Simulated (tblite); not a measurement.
**Geometry relaxation, with input and output: C2H7FOSi3 (part 1 of 2)**

The run: geometry relaxation of C2H7FOSi3. Method and program: GFN2-xTB geometry optimisation, gas phase (tblite 0.8.0).

It belongs to a series of runs on one base structure; here: H on C replaced by F.

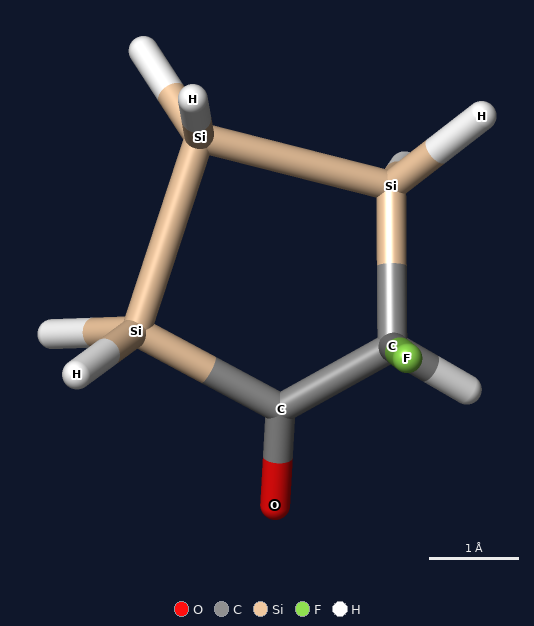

The structure as given in the input (stick view, seen on its broad side). Bond lengths as drawn: C–C 1.52 Å, C–F 1.37 Å, C–H 1.09 Å, C–O 1.22 Å, C–Si 1.86 to 1.90 Å, H–Si 1.49 to 1.50 Å and Si–Si 2.33 Å.

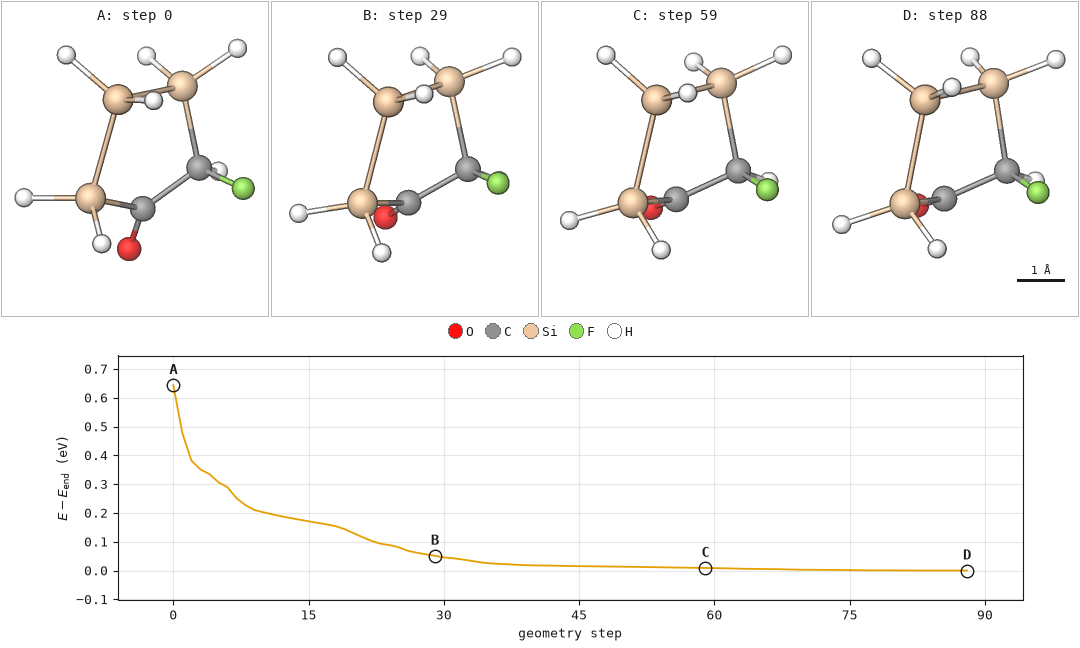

Frames of the relaxation (ball-and-stick view, seen at a tilt) above the curves, on which the letters mark them (steps are counted from 0).

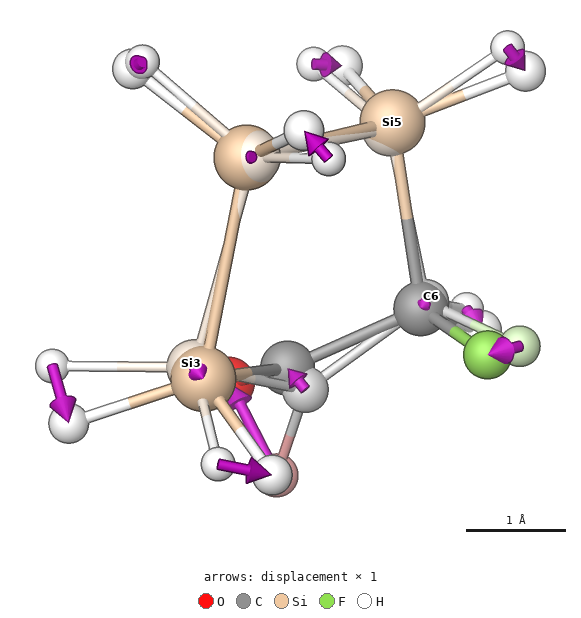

Start (faint) and end (solid) with the displacements as pink arrows, at true length (ball-and-stick view, seen at a tilt). The two geometries are laid on each other by the best rigid fit. Over 88 geometry steps the energy falls by 0.644 eV. Largest force component: 2.1 eV/Å at the start, 0.006 eV/Å at the end. The atom that moves furthest after the best rigid fit is O1 (1.11 Å). Largest moves by element: O 1.11 Å, H 0.68 Å, F 0.47 Å, C 0.29 Å, Si 0.22 Å. Among the contacts that change: Si5–C6 1.862 → 1.954 Å, C2–Si3 1.900 → 1.931 Å, Si4–H11 1.500 → 1.470 Å, C2–C6 1.516 → 1.487 Å. Among the angles that change: Si4–Si3–H9 108.3° → 120.3°, C6–Si5–H12 114.5° → 103.5°, Si4–Si5–H13 108.8° → 118.9°. (Atoms are counted from 1 in the order of the input.)

These pictures come from the run below.

Input
```
{"job": {"kind": "relax", "xc": "GFN2-xTB", "basis": "xTB"}, "charge": 0, "multiplicity": 1}
O      0.687000     2.655400    -0.510500
C      0.430100     1.527500    -0.131600
Si     1.629300     0.140500    -0.630700
Si     0.309000    -1.748100    -0.285300
Si    -1.553800    -0.447000     0.214600
C     -0.730600     1.131300     0.759700
F     -0.300400     0.949300     2.044900
H      2.857400     0.076500     0.207600
H      1.996400     0.198600    -2.075900
H      0.120400    -2.594700    -1.491300
H      0.766700    -2.546600     0.898900
H     -2.433500    -1.071100     1.239400
H     -2.334000    -0.224700    -1.034100
H     -1.444500     1.952800     0.772200
```

The first line tells a small driver script what to run in tblite; the rest is the geometry in Å.

Launch command:
```bash
OMP_NUM_THREADS=1 python <driver script> task.json out
```

Log
```
step      E/eV     max force
  0    -592.07570    2.454
  1    -592.24255    1.114
  2    -592.33706    1.267
  3    -592.36845    0.417
  4    -592.38423    0.486
  5    -592.41266    0.392
  6    -592.42980    0.479
  7    -592.46779    0.501
  8    -592.49224    0.440
  9    -592.50907    0.288
 10    -592.51714    0.282
 11    -592.52430    0.247
 12    -592.53099    0.239
 13    -592.53705    0.256
 14    -592.54267    0.240
 15    -592.54830    0.229
 16    -592.55369    0.222
 17    -592.55889    0.251
 18    -592.56527    0.257
 19    -592.57546    0.289
 20    -592.58972    0.336
 21    -592.60362    0.345
 22    -592.61652    0.240
 23    -592.62622    0.301
 24    -592.63093    0.623
 25    -592.63846    0.332
 26    -592.65063    0.231
 27    -592.65739    0.260
 28    -592.66284    0.271
 29    -592.66792    0.188
 30    -592.67354    0.151
 31    -592.67644    0.181
 32    -592.68058    0.290
 33    -592.68535    0.198
 34    -592.69051    0.195
 35    -592.69398    0.176
 36    -592.69585    0.155
 37    -592.69732    0.158
 38    -592.69902    0.116
 39    -592.70046    0.085
 40    -592.70128    0.066
 41    -592.70170    0.066
 42    -592.70214    0.069
 43    -592.70279    0.096
 44    -592.70353    0.087
 45    -592.70407    0.056
 46    -592.70440    0.047
 47    -592.70470    0.072
 48    -592.70511    0.091
 49    -592.70557    0.081
 50    -592.70597    0.051
 51    -592.70631    0.049
 52    -592.70672    0.076
 53    -592.70727    0.096
 54    -592.70791    0.086
 55    -592.70847    0.058
 56    -592.70890    0.055
 57    -592.70929    0.057
 58    -592.70975    0.063
 59    -592.71025    0.062
 60    -592.71077    0.061
 61    -592.71131    0.102
 62    -592.71198    0.078
 63    -592.71278    0.077
 64    -592.71339    0.049
 65    -592.71377    0.040
 66    -592.71410    0.040
 67    -592.71452    0.076
 68    -592.71517    0.108
 69    -592.71591    0.105
 70    -592.71644    0.060
 71    -592.71666    0.029
 72    -592.71679    0.028
 73    -592.71697    0.049
 74    -592.71727    0.070
 75    -592.71772    0.075
 76    -592.71815    0.049
 77    -592.71837    0.028
 78    -592.71846    0.028
 79    -592.71854    0.028
 80    -592.71868    0.035
 81    -592.71889    0.038
 82    -592.71905    0.027
 83    -592.71913    0.013
 84    -592.71916    0.014
 85    -592.71918    0.014
 86    -592.71921    0.013
 87    -592.71924    0.012
 88    -592.71925    0.008
```

Trajectory as extended XYZ (Å, eV, eV/Å), 34 of the 89 frames kept, from step=0 to step=88
```
14
Properties=species:S:1:pos:R:3:forces:R:3 step=0 energy=-592.07570
O     0.6870    2.6554   -0.5105   -0.8760  -0.3590   0.2560
C     0.4301    1.5275   -0.1316    1.0570   0.5410  -0.0270
Si    1.6293    0.1405   -0.6307    1.0130  -1.3860  -0.4230
Si    0.3090   -1.7481   -0.2853    0.1300  -0.0240   0.2530
Si   -1.5538   -0.4470    0.2146   -1.0150  -2.1230  -0.6960
C    -0.7306    1.1313    0.7597   -0.3370   1.3770  -0.4980
F    -0.3004    0.9493    2.0449    0.4460  -0.1210   0.5440
H     2.8574    0.0765    0.2076   -0.3570   0.3730  -0.2670
H     1.9964    0.1986   -2.0759   -0.0450   0.3850   0.5090
H     0.1204   -2.5947   -1.4913    0.0820   0.0460   0.4450
H     0.7667   -2.5466    0.8989   -0.1810   0.0820  -0.5890
H    -2.4335   -1.0711    1.2394    0.1480   0.5770  -0.2020
H    -2.3340   -0.2247   -1.0341    0.0790   0.2040   0.4350
H    -1.4445    1.9528    0.7722   -0.1440   0.4280   0.2600
14
Properties=species:S:1:pos:R:3:forces:R:3 step=3 energy=-592.36845
O     0.6479    2.6577   -0.5082   -0.1030   0.1410  -0.1600
C     0.4761    1.5302   -0.1230   -0.0540  -0.3830   0.1550
Si    1.6694    0.0732   -0.6456   -0.1050  -0.0510   0.1180
Si    0.3150   -1.7495   -0.2753   -0.0090  -0.0460  -0.0630
Si   -1.5821   -0.5285    0.1852    0.2470   0.1850   0.0080
C    -0.7411    1.1568    0.7403   -0.1410  -0.2690  -0.0050
F    -0.2843    0.9457    2.0515   -0.0400  -0.0350  -0.3450
H     2.8475    0.0986    0.1971    0.2540   0.2040   0.0690
H     1.9979    0.2228   -2.0554    0.1300   0.2690  -0.0800
H     0.1260   -2.5944   -1.4647    0.0710  -0.1180   0.1870
H     0.7577   -2.5469    0.8680    0.0000  -0.2100  -0.0980
H    -2.4355   -1.0424    1.2376   -0.2370   0.1730   0.1830
H    -2.3379   -0.2122   -1.0179   -0.2340   0.1280  -0.0630
H    -1.4574    1.9884    0.7883    0.2210   0.0120   0.0920
14
Properties=species:S:1:pos:R:3:forces:R:3 step=5 energy=-592.41266
O     0.6277    2.6480   -0.5147    0.0050  -0.0930  -0.0780
C     0.4814    1.5193   -0.1155   -0.2730  -0.2110  -0.0930
Si    1.6734    0.0565   -0.6397    0.2010   0.2700   0.0260
Si    0.3159   -1.7545   -0.2769    0.0110  -0.0310   0.0820
Si   -1.5734   -0.5314    0.1800   -0.3800   0.0820   0.0540
C    -0.7515    1.1407    0.7333    0.0650   0.1920  -0.1560
F    -0.2835    0.9401    2.0271    0.0700  -0.2000   0.1480
H     2.8659    0.1213    0.1996    0.0760   0.1390  -0.0390
H     2.0090    0.2516   -2.0555    0.0600   0.1830   0.1320
H     0.1332   -2.6061   -1.4443    0.0260  -0.2420  -0.0580
H     0.7558   -2.5657    0.8528    0.0240  -0.2190  -0.0030
H    -2.4544   -1.0194    1.2506    0.0150   0.2430  -0.0910
H    -2.3580   -0.1987   -1.0178   -0.0680   0.0380   0.1170
H    -1.4422    1.9978    0.7990    0.1690  -0.1510  -0.0420
14
Properties=species:S:1:pos:R:3:forces:R:3 step=8 energy=-592.49224
O     0.5844    2.6040   -0.5423    0.1210  -0.1150  -0.1720
C     0.4586    1.4755   -0.1238    0.0500   0.1910  -0.3570
Si    1.7087    0.0596   -0.6218    0.0600   0.1640  -0.0230
Si    0.3181   -1.7648   -0.2689   -0.0090   0.0760   0.0340
Si   -1.6056   -0.5264    0.1726   -0.2240  -0.1170  -0.0580
C    -0.7588    1.1214    0.7076    0.1780   0.0530   0.2750
F    -0.2714    0.8925    1.9934    0.0910  -0.3140   0.2950
H     2.9183    0.1942    0.1990   -0.0940   0.0490  -0.0690
H     2.0436    0.3444   -2.0326    0.0020   0.0210   0.2470
H     0.1532   -2.6694   -1.4073   -0.0120  -0.0670  -0.0850
H     0.7549   -2.6422    0.8194   -0.0130  -0.0430   0.0560
H    -2.4976   -0.9309    1.2687    0.0460   0.1300  -0.0940
H    -2.4154   -0.1630   -1.0009   -0.0150  -0.0340   0.0770
H    -1.3918    2.0046    0.8146   -0.1820   0.0070  -0.1260
14
Properties=species:S:1:pos:R:3:forces:R:3 step=11 energy=-592.52430
O     0.5805    2.5881   -0.5794   -0.0280   0.0300  -0.2440
C     0.4515    1.4662   -0.1491    0.0510   0.0580   0.1650
Si    1.7213    0.0732   -0.6138   -0.1310  -0.1220   0.0600
Si    0.3186   -1.7648   -0.2647    0.0100  -0.0410  -0.0420
Si   -1.6274   -0.5286    0.1662    0.2090   0.0490  -0.0030
C    -0.7460    1.1156    0.7210    0.0490  -0.0160  -0.0140
F    -0.2589    0.8438    2.0038    0.0100  -0.0960  -0.0500
H     2.9310    0.2280    0.1942   -0.0440   0.0380   0.0270
H     2.0594    0.3830   -2.0039    0.0550   0.0090  -0.0130
H     0.1600   -2.6968   -1.3992   -0.0020   0.1100   0.0310
H     0.7521   -2.6733    0.8115   -0.0550   0.0980  -0.0020
H    -2.5139   -0.8851    1.2703   -0.0580   0.0270   0.0300
H    -2.4424   -0.1519   -0.9905   -0.0590  -0.0090  -0.0360
H    -1.3864    2.0020    0.8115   -0.0070  -0.1340   0.0900
14
Properties=species:S:1:pos:R:3:forces:R:3 step=13 energy=-592.53705
O     0.5784    2.5828   -0.6175   -0.1490  -0.1210  -0.0880
C     0.4564    1.4731   -0.1502    0.0150   0.0070   0.1560
Si    1.7154    0.0693   -0.6068    0.0180   0.0030   0.0220
Si    0.3195   -1.7671   -0.2664   -0.0070  -0.0170   0.0080
Si   -1.6205   -0.5284    0.1621   -0.0180   0.0910   0.0270
C    -0.7338    1.1130    0.7301    0.0430   0.0720  -0.1740
F    -0.2518    0.8124    2.0088   -0.0060   0.0100  -0.1330
H     2.9287    0.2438    0.1936   -0.0530  -0.0010   0.0500
H     2.0694    0.3969   -1.9899    0.0320  -0.0270  -0.0220
H     0.1618   -2.6968   -1.3953   -0.0120   0.0540  -0.0520
H     0.7456   -2.6751    0.8097   -0.0350   0.0730   0.0380
H    -2.5234   -0.8646    1.2714    0.0560   0.0400  -0.0750
H    -2.4567   -0.1498   -0.9885    0.0440  -0.0320   0.0500
H    -1.3896    1.9900    0.8166    0.0730  -0.1520   0.1930
14
Properties=species:S:1:pos:R:3:forces:R:3 step=16 energy=-592.55369
O     0.5531    2.5602   -0.6776   -0.1350  -0.0900   0.0190
C     0.4654    1.4777   -0.1398   -0.0260  -0.0290  -0.2190
Si    1.7140    0.0676   -0.5954    0.1270   0.0950  -0.0310
Si    0.3182   -1.7696   -0.2670   -0.0380   0.0780   0.0140
Si   -1.6150   -0.5170    0.1579   -0.0780  -0.0330  -0.0550
C    -0.7143    1.1116    0.7244   -0.0290  -0.0400   0.0740
F    -0.2420    0.7715    1.9955    0.0740  -0.0320   0.0050
H     2.9221    0.2655    0.2017    0.0140  -0.0470   0.1080
H     2.0870    0.4135   -1.9728   -0.0110  -0.0670   0.0170
H     0.1629   -2.6927   -1.3973   -0.0200   0.0150  -0.0920
H     0.7329   -2.6716    0.8129   -0.0110   0.0230   0.0820
H    -2.5293   -0.8298    1.2645    0.0800   0.0260  -0.0370
H    -2.4708   -0.1495   -0.9794    0.0580  -0.0030  -0.0020
H    -1.3850    1.9622    0.8503   -0.0050   0.1060   0.1160
14
Properties=species:S:1:pos:R:3:forces:R:3 step=19 energy=-592.57546
O     0.4861    2.5158   -0.7676   -0.0750   0.0710  -0.0680
C     0.4606    1.4669   -0.1618   -0.2800   0.0020  -0.0720
Si    1.7365    0.0817   -0.5815   -0.0750  -0.1350   0.0580
Si    0.3114   -1.7606   -0.2663    0.1050  -0.0330  -0.0680
Si   -1.6195   -0.5038    0.1424    0.1670  -0.0730  -0.0290
C    -0.6946    1.1035    0.7275   -0.0880  -0.0090   0.1720
F    -0.2093    0.7033    1.9750    0.1760  -0.0690   0.0650
H     2.9206    0.2899    0.2394    0.0890  -0.0460   0.1550
H     2.1139    0.4274   -1.9490    0.0550  -0.0500  -0.1170
H     0.1617   -2.6834   -1.4152    0.0090   0.1330   0.1010
H     0.7110   -2.6628    0.8314   -0.0550   0.0970  -0.0600
H    -2.5252   -0.7718    1.2509   -0.0710  -0.0770   0.1660
H    -2.4839   -0.1465   -0.9714   -0.0760   0.0860  -0.2420
H    -1.3701    1.9398    0.9241    0.1180   0.1030  -0.0610
14
Properties=species:S:1:pos:R:3:forces:R:3 step=21 energy=-592.60362
O     0.3887    2.4637   -0.8734   -0.1100   0.0440  -0.0830
C     0.4277    1.4543   -0.2041   -0.2310  -0.0220   0.2550
Si    1.7629    0.0952   -0.5635   -0.2170  -0.1140   0.1080
Si    0.3105   -1.7464   -0.2710    0.2380  -0.0620  -0.0610
Si   -1.6145   -0.4929    0.1202    0.0080  -0.0060   0.0390
C    -0.6807    1.0942    0.7478    0.0390   0.0860   0.0200
F    -0.1509    0.6236    1.9536    0.1920  -0.0010  -0.0310
H     2.9214    0.3013    0.3084   -0.0630  -0.0370   0.0190
H     2.1468    0.4221   -1.9354    0.1070  -0.0490  -0.0500
H     0.1571   -2.6512   -1.4396    0.0390   0.1250   0.2020
H     0.6789   -2.6317    0.8584   -0.0730   0.0970  -0.1890
H    -2.5136   -0.7191    1.2433   -0.1100  -0.1480   0.1660
H    -2.4927   -0.1397   -0.9852   -0.0400   0.1080  -0.2170
H    -1.3423    1.9263    1.0183    0.2200  -0.0200  -0.1760
14
Properties=species:S:1:pos:R:3:forces:R:3 step=24 energy=-592.63093
O     0.3062    2.4307   -0.9387   -0.0950  -0.5120   0.3420
C     0.3878    1.4487   -0.2160    0.1630   0.3810  -0.3330
Si    1.7601    0.0979   -0.5462   -0.0080   0.2380  -0.0550
Si    0.3320   -1.7333   -0.2801   -0.0820   0.2000   0.0510
Si   -1.6139   -0.4890    0.1083   -0.2060   0.0450   0.0570
C    -0.6700    1.0914    0.7670    0.0840  -0.0610  -0.0030
F    -0.0889    0.5821    1.9362    0.0480   0.0690  -0.0970
H     2.9076    0.2919    0.3595   -0.2090  -0.0290  -0.1120
H     2.1748    0.3972   -1.9316    0.0360  -0.0630   0.2240
H     0.1562   -2.6108   -1.4416    0.0420  -0.1050  -0.0250
H     0.6508   -2.5939    0.8621    0.0190  -0.1070  -0.0210
H    -2.5090   -0.7142    1.2526    0.0070  -0.1030  -0.0710
H    -2.4893   -0.1260   -1.0189    0.1340   0.0490   0.0890
H    -1.3050    1.9271    1.0652    0.0670  -0.0010  -0.0460
14
Properties=species:S:1:pos:R:3:forces:R:3 step=27 energy=-592.65739
O     0.2396    2.3951   -0.9736   -0.0480  -0.0090  -0.0410
C     0.3770    1.4435   -0.2312   -0.0150   0.1020  -0.0700
Si    1.7543    0.1240   -0.5372   -0.0030  -0.0690  -0.0320
Si    0.3351   -1.7053   -0.2801   -0.2510  -0.0650   0.0240
Si   -1.6367   -0.4781    0.1100    0.1440  -0.0320   0.0450
C    -0.6552    1.0786    0.7724    0.0140   0.0360   0.0230
F    -0.0392    0.5583    1.9152    0.0060   0.0460  -0.0110
H     2.8791    0.2911    0.3768   -0.0070   0.0340   0.0770
H     2.2038    0.3854   -1.9020    0.0900   0.0300  -0.0470
H     0.1652   -2.6046   -1.4357    0.0560   0.0060   0.0410
H     0.6359   -2.5924    0.8528    0.0270  -0.0190  -0.0540
H    -2.5155   -0.7197    1.2558   -0.0740  -0.0860  -0.0250
H    -2.4785   -0.1042   -1.0302    0.0350   0.0810   0.0540
H    -1.2657    1.9278    1.0849    0.0260  -0.0550   0.0160
14
Properties=species:S:1:pos:R:3:forces:R:3 step=29 energy=-592.66792
O     0.1588    2.3510   -1.0374    0.0300  -0.0600   0.0360
C     0.3615    1.4425   -0.2550   -0.1440   0.0950  -0.0750
Si    1.7569    0.1390   -0.5264   -0.0420  -0.1340  -0.0270
Si    0.3205   -1.6876   -0.2797   -0.0960  -0.1410   0.0110
Si   -1.6412   -0.4678    0.1076    0.0450   0.0120   0.0640
C    -0.6367    1.0694    0.7802    0.0400   0.1120  -0.0100
F     0.0128    0.5182    1.8886    0.0240   0.0720   0.0190
H     2.8578    0.3008    0.4141    0.0100   0.0470   0.1040
H     2.2427    0.3818   -1.8784    0.1030   0.0480  -0.1070
H     0.1745   -2.5906   -1.4349    0.0360   0.0080   0.0180
H     0.6163   -2.5839    0.8494    0.0270   0.0050  -0.0560
H    -2.5234   -0.7083    1.2528   -0.0650  -0.0800  -0.0460
H    -2.4734   -0.0811   -1.0354    0.0320   0.0820   0.0720
H    -1.2277    1.9163    1.1323    0.0010  -0.0660  -0.0010
14
Properties=species:S:1:pos:R:3:forces:R:3 step=32 energy=-592.68058
O     0.1069    2.3260   -1.0733    0.0070   0.1940  -0.1800
C     0.3457    1.4452   -0.2769    0.0610  -0.2770   0.0590
Si    1.7507    0.1339   -0.5282    0.0240  -0.0050  -0.0360
Si    0.2921   -1.6893   -0.2766    0.1470   0.0090  -0.0440
Si   -1.6440   -0.4583    0.1209   -0.0220   0.0530   0.0280
C    -0.6204    1.0714    0.7832   -0.0360  -0.0640   0.0410
F     0.0532    0.5147    1.8732    0.0680   0.0680   0.0510
H     2.8332    0.3129    0.4447   -0.1160   0.0110  -0.0080
H     2.2856    0.3854   -1.8695    0.0170   0.0020   0.0430
H     0.1899   -2.5891   -1.4289   -0.0310  -0.0590  -0.1030
H     0.6122   -2.5885    0.8337    0.0340  -0.0590   0.0750
H    -2.5442   -0.7264    1.2438   -0.0500  -0.0380  -0.0050
H    -2.4583   -0.0461   -1.0231   -0.0020   0.0740   0.0340
H    -1.2033    1.9079    1.1547   -0.1020   0.0910   0.0460
14
Properties=species:S:1:pos:R:3:forces:R:3 step=35 energy=-592.69398
O     0.0983    2.3294   -1.0831    0.0550  -0.1300   0.0400
C     0.3360    1.4342   -0.2964   -0.0070   0.0410  -0.0320
Si    1.7407    0.1186   -0.5462    0.0170   0.0900  -0.0040
Si    0.2874   -1.7026   -0.2802    0.0410   0.0220  -0.0380
Si   -1.6485   -0.4492    0.1467    0.1310  -0.1090  -0.0450
C    -0.6156    1.0783    0.7925   -0.0460  -0.0400   0.0120
F     0.0851    0.5567    1.8837   -0.0070   0.0750  -0.0180
H     2.7907    0.3168    0.4596   -0.1000  -0.0030  -0.0310
H     2.3182    0.3842   -1.8691   -0.0250  -0.0140   0.0750
H     0.1986   -2.6020   -1.4384   -0.0560  -0.0130  -0.0450
H     0.6268   -2.6050    0.8258    0.0160  -0.0200   0.0380
H    -2.5727   -0.7770    1.2333   -0.0140   0.0350   0.0210
H    -2.4357   -0.0014   -1.0011   -0.0380   0.0550   0.0060
H    -1.2100    1.9184    1.1507    0.0350   0.0120   0.0220
```

The GFN2-xTB geometry optimisation behind this (14 atoms in its input) took 1.2 s (wall time) on one thread of Arm Neoverse N1, with a peak memory of 0.18 GiB. The host was shared, so the time is rough.
